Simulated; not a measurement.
**Single-point calculation, with input and output: GeSi**

- system: GeSi (slab, 4 atoms in the cell)
- method: DFT, PBE, dispersion d3bj, plane waves, PAW, PAW set soft_1, no spin polarisation

Figures and captions count atoms from 1; the log counts them from 0 in places.

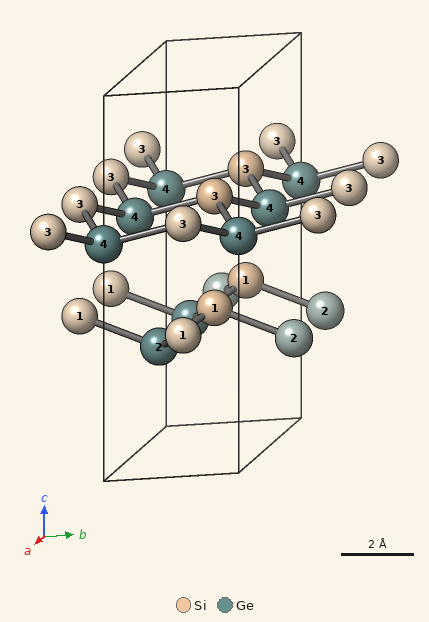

The input geometry (ball-and-stick view of the 2 × 1 repeat of the cell, with the vacuum cut short, seen slightly off an axis; neighbours outside the cell are drawn fainter; atoms are numbered from 1 in the order of the input). An atom can appear more than once, as a periodic image. Near neighbours in the periodic cell (some may lie outside the picture): Si has 3 Ge at 2.37 to 2.39 Å; Ge has 3 Si at 2.37 to 2.39 Å.

The input
```yaml
crystal:
  lattice:
    - [3.9206508983, 0.0, 0.0]
    - [-1.9603254491, 3.3953832773, 0.0]
    - [0.0, 0.0, 18.6760196397]
  atoms:
    - { symbol: Si, position: [0.3333333333, 0.6666666667, 0.2814904592] }
    - { symbol: Ge, position: [0.6666666667, 0.3333333333, 0.2409506997] }
    - { symbol: Si, position: [1.3333333333, 0.6666666667, 0.4511372494] }
    - { symbol: Ge, position: [1.0, 1.0, 0.4143937706] }
basis:
  ecutwfc: "450 eV"
  ecutrho_ratio: 4
kpoints:
  mp_grid: { grid: [9, 9, 1] }
hamiltonian:
  xc: pbe
  pseudopotentials: { kind: paw, paw: { folder: soft_1 } }
  dispersion: d3bj
scf:
  occupations: { method: gaussian, width: 0.1 }
output:
  forces: true
  eigenvalues: true
efield:
  axis: 3
  dipole_correction: true
  ramp_width: 0.04
accuracy: low
```

Launched with:
```bash
dft run input.yaml --threads 1 --pin off --max-ram 3072MiB --backend cpu --events-out ev --progress --plain --runs-dir out
```

The program's output
```
Engine: dft, x86_64-unknown-linux-gnu
Pseudopotentials: kind: paw
Pseudopotential: Si, paw, valence charge 4, recommended cutoff 420 eV (normal), [file]
Pseudopotential: Ge, paw, valence charge 14, recommended cutoff 420 eV (normal), [file]
Functional definition: PBE
  parameter kappa = 0.804
  parameter beta = 0.06672455060314922
  exchange = pbe_x(kappa = kappa, mu = beta*pi^2/3)
  correlation = pbe_c(beta = beta)
Crystal: 4 atoms, lattice volume = 248.617 Å³
Basis set: ecut = 450 eV, 5393 PW (Γ), exchange–correlation on 60×60×270 points (8 copies of the dense FFT grid, shifted against one another)
Bands: 22, of which v1, the nominal top of the filled ones, is band 18 counted from 1 (17 counted from 0)
Symmetry: 6 space group operations
Space group: P3m1 (ITA 156), of the structure as read, at distance tolerance 6.3e-5 Å
k-points: 12 of 81 (time reversal used)
Non-local potential: Si, projectors of the file, l = 0: 2, l = 1: 2, l = 2: 1
Non-local potential: Ge, projectors of the file, l = 0: 2, l = 1: 2, l = 2: 3, l = 3: 1
PAW form: soft (Blöchl's): semilocal exchange-correlation on the pseudo side does not see the compensation charge
PAW one-centre angular grid: Si, 110 points (default); XC on 64 Gauss nodes
PAW one-centre angular grid: Ge, 590 points (default); XC on 64 Gauss nodes
Initial density: superposition of atomic densities (neutral atoms: chi_scale 0, normalization atom)
Initial wavefunctions: pseudopotential atomic-orbital guess
Functional: x = pbe(κ = 0.804, μ = 0.2195149727645171), c = pbe(β = 0.06672455060314922)
SCF iter   1: F=—  HF=-9860.804718 eV  |F-HF|=—  |Δ(HF+E_count)|=         —  Δρ=2.12e-2  dr2=1.33e0  ethr=3.10e-3  p=0.000 e·Å  D=4.90e-7 V/Å  ΔV_dip=-0.00 eV  dr2_dipole=4.30e-2  V_vac-E_F(+/−)=6.03/6.03 eV  ⟨swp⟩=8.1  Hψ=1468  notcnv=0
efield: sawtooth ramp at fractional position 0.8260 (placed from the atoms, in the widest stretch of the axis that holds none; the zero of the levels goes with the place), width 0.0400; the density the first Hamiltonian is built on has a dipole p = 0.000 e·Å; the dipole correction subtracts the counter field D = 4.90e-7 V/Å, which shifts the + side's vacuum level by -0.00 eV against the − side's; the planar-averaged density in the ramp window peaks in size at 4.7e-7 e/Å³
preconditioner: auto → LDOS  [insulator: Δε(μ)=0.481 eV  Ē_g=7.311 eV  σ=0.100 eV  W_gap=0.57  n_scr=40 (ndim 8)  ℏωp=9.4 eV  f_vac=0.572  D(μ)=0.86/eV (n_scr^D=4)  ε∞_Penn≈2.7  β→1.0]
SCF iter   2: F=—  HF=-9860.554267 eV  |F-HF|=—  |Δ(HF+E_count)|=   2.50e-1  Δρ=5.91e-3  dr2=2.69e-1  ethr=3.10e-3  p=0.062 e·Å  D=4.51e-2 V/Å  ΔV_dip=-0.84 eV  dr2_dipole=6.98e-2  V_vac-E_F(+/−)=4.11/4.96 eV  ⟨swp⟩=3.1  Hψ=536  notcnv=0
SCF iter   3: F=—  HF=-9860.559919 eV  |F-HF|=—  |Δ(HF+E_count)|=   5.65e-3  Δρ=3.67e-3  dr2=5.31e-1  ethr=7.48e-4  p=-0.040 e·Å  D=-2.88e-2 V/Å  ΔV_dip=0.54 eV  dr2_dipole=2.36e-1  V_vac-E_F(+/−)=5.30/4.76 eV  ⟨swp⟩=3.7  Hψ=517  notcnv=0
SCF iter   4: F=—  HF=-9860.511103 eV  |F-HF|=—  |Δ(HF+E_count)|=   4.88e-2  Δρ=1.59e-3  dr2=7.37e-2  ethr=7.48e-4  p=-0.001 e·Å  D=-7.29e-4 V/Å  ΔV_dip=0.01 eV  dr2_dipole=3.04e-2  V_vac-E_F(+/−)=4.92/4.91 eV  ⟨swp⟩=1.9  Hψ=371  notcnv=0
SCF iter   5: F=—  HF=-9860.502380 eV  |F-HF|=—  |Δ(HF+E_count)|=   8.72e-3  Δρ=3.56e-4  dr2=2.61e-3  ethr=2.05e-4  p=0.017 e·Å  D=1.21e-2 V/Å  ΔV_dip=-0.23 eV  dr2_dipole=8.65e-4  V_vac-E_F(+/−)=4.70/4.93 eV  ⟨swp⟩=1.4  Hψ=269  notcnv=0
SCF iter   6: F=—  HF=-9860.502443 eV  |F-HF|=—  |Δ(HF+E_count)|=   6.30e-5  Δρ=1.36e-4  dr2=1.19e-4  ethr=7.26e-6  p=0.019 e·Å  D=1.40e-2 V/Å  ΔV_dip=-0.26 eV  dr2_dipole=6.03e-7  V_vac-E_F(+/−)=4.65/4.91 eV  ⟨swp⟩=2.0  Hψ=324  notcnv=0
SCF iter   7: F=—  HF=-9860.502438 eV  |F-HF|=—  |Δ(HF+E_count)|=   5.18e-6  Δρ=5.12e-5  dr2=9.04e-6  ethr=3.30e-7  p=0.019 e·Å  D=1.36e-2 V/Å  ΔV_dip=-0.25 eV  dr2_dipole=8.15e-7  V_vac-E_F(+/−)=4.65/4.90 eV  ⟨swp⟩=2.8  Hψ=496  notcnv=0
SCF iter   8: F=—  HF=-9860.502472 eV  |F-HF|=—  |Δ(HF+E_count)|=   3.39e-5  Δρ=1.31e-5  dr2=1.17e-6  ethr=2.51e-8  p=0.019 e·Å  D=1.35e-2 V/Å  ΔV_dip=-0.25 eV  dr2_dipole=1.23e-7  V_vac-E_F(+/−)=4.65/4.90 eV  ⟨swp⟩=2.2  Hψ=394  notcnv=0
SCF iter   9: F=—  HF=-9860.502472 eV  |F-HF|=—  |Δ(HF+E_count)|=   1.55e-7  Δρ=6.08e-6  dr2=2.64e-7  ethr=3.24e-9  p=0.018 e·Å  D=1.34e-2 V/Å  ΔV_dip=-0.25 eV  dr2_dipole=4.44e-8  V_vac-E_F(+/−)=4.65/4.90 eV  ⟨swp⟩=2.0  Hψ=481  notcnv=0
SCF iter  10: F=-9860.502472 eV  HF=-9860.502472 eV  |F-HF|=1.44e-8  |Δ(HF+E_count)|=   1.58e-8  Δρ=1.40e-6  dr2=6.41e-9  ethr=2.78e-10  p=0.018 e·Å  D=1.34e-2 V/Å  ΔV_dip=-0.25 eV  dr2_dipole=1.81e-9  V_vac-E_F(+/−)=4.65/4.90 eV  ⟨swp⟩=7.9  Hψ=1212  notcnv=0
SCF 1 converged in 10 iterations: F = -9860.502472 eV  dr2 = 6.41e-9
  greatest PAW one-centre occupation: 0.998 electrons in one spin orbital (limit 2), on the Ge atom at site 3 (counted from 0), in its partial waves of l = 2
```

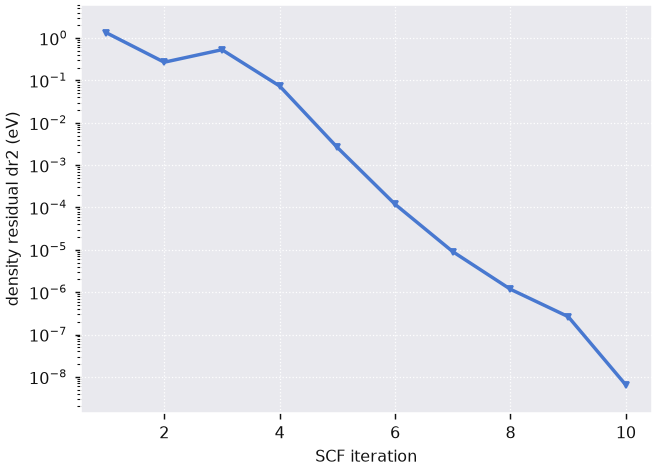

Convergence of the self-consistent field: density residual dr2 against the SCF iteration. The residual falls almost steadily, with no more than small rises.

```
SCF converged after 10 iterations
Free energy (F): -9860.502472 eV
Harris-Foulkes:  -9860.502472 eV  (|F-HF|=1.44e-8)
Internal energy: -9860.499456 eV  (E = F + TS)
E sigma→0 (E₀):  -9860.500964 eV
Entropy (-TS):   -0.003016 eV (-0.754 meV/atom)
Fermi energy:    -0.659199 eV
Dipole field:    D = 0.013395 V/Å  (p = 0.018404 e·Å, saw-weighted, corrected)
Work function:   Φ+ = 4.6491 eV   Φ− = 4.8993 eV
Levels:          The Fermi level and band energies are counted from a zero that moves with the ramp; work functions are not
--- Per-component energies (eV) ---
  E_band       = -582.422170
  E_kinetic    = 261.601822
  E_local      = -17676.290205  (includes V_loc(G=0)·N_el)
  E_nonlocal   = 478.384893
  E_hartree    = 8577.962559
  E_xc         = -253.851365
  E_vxc        = -222.184567  (∫ρ·V_xc dr)
  E_paw        = -5045.906202  (= ΣΔE_a)
  E_vpaw       = -579.948031  (= ΣTr[D̂ρ^β])
  E_aug_tail   = 0.000046  (compensation charges beyond the density's cutoff)
  E_efield     = 0.000123  (sawtooth field / dipole correction)
  E_vefield    = 0.088366  (∫n·V_field dr)
  E_ewald      = 3798.655399
  E_disp       = -1.056526  (pairwise vdW)
  E_smearing   = -0.003016  (= −TS)
  E_closure    = -0.000000  (closes the sum)
  Σ components = -9860.502472   (vs F -9860.502472, Δ=0.00e0)
--- Forces (eV/Å), atoms counted from 1 ---
  atom   1  Si     0.00000000     0.00000000     0.00055386
  atom   2  Ge    -0.00000000     0.00000000    -0.00402238
  atom   3  Si    -0.00000000     0.00000000     0.00103163
  atom   4  Ge     0.00000000    -0.00000000     0.00242879
  max |Σ_I F_I| component: 8.09e-6 eV/Å
--- Band table (eV; the first three rows and the last of 12) ---
  k-point 0: bands = ["-25.0561", "-25.0313", "-25.0313", "-24.9904", "-24.9904", "-24.5752", "-24.5548", "-24.5548", "-24.5131", "-24.5131", "-12.2441", "-11.2161", "-5.2143", "-2.4912", "-1.4376", "-1.4376", "-0.8271", "-0.8271", "0.3087", "1.2198", "1.8388", "2.7349"]
  k-point 1: bands = ["-25.0554", "-25.0318", "-25.0313", "-24.9905", "-24.9894", "-24.5746", "-24.5552", "-24.5548", "-24.5132", "-24.5121", "-12.1004", "-11.0776", "-5.1152", "-3.2167", "-2.1222", "-1.7540", "-1.7209", "-1.0395", "1.1101", "1.7531", "2.1132", "2.7069"]
  k-point 2: bands = ["-25.0537", "-25.0330", "-25.0313", "-24.9909", "-24.9867", "-24.5729", "-24.5565", "-24.5548", "-24.5135", "-24.5095", "-11.6742", "-10.6707", "-5.0995", "-4.8371", "-3.5365", "-2.3272", "-1.5773", "-1.5119", "0.8051", "1.4061", "2.1483", "2.7730"]
  k-point 11: bands = ["-25.0491", "-25.0349", "-25.0327", "-24.9880", "-24.9842", "-24.5686", "-24.5584", "-24.5561", "-24.5104", "-24.5072", "-9.1651", "-8.6632", "-8.6473", "-7.5273", "-4.7772", "-4.4441", "-1.9648", "-0.8442", "-0.6187", "0.9423", "3.5656", "4.3003"]
```

Key numbers

```csv
quantity,value
outcome,converged
electrons treated,36
free energy,−9860.5025 eV
Fermi energy,−0.659 eV
gap on the k-point mesh,0.14 eV
largest force (length of the vector),0.004 eV/Å
hardware,"1 thread of Intel Xeon (Sapphire Rapids), 32 GiB of memory available, shared host"
wall time,5.4 s
peak memory,0.47 GiB
```

Notes

Settings chosen away from the usual ones: basis.ecutrho_ratio set to 4; basis.ecutwfc set to 450 eV (from 420); accuracy set to low. These settings are looser than, or depart from, a standard set-up, so the numbers are not reference values for this system. The input asks for low accuracy. So coarse a mesh can miss the band edges, so the true gap of this method can be much smaller, or zero.
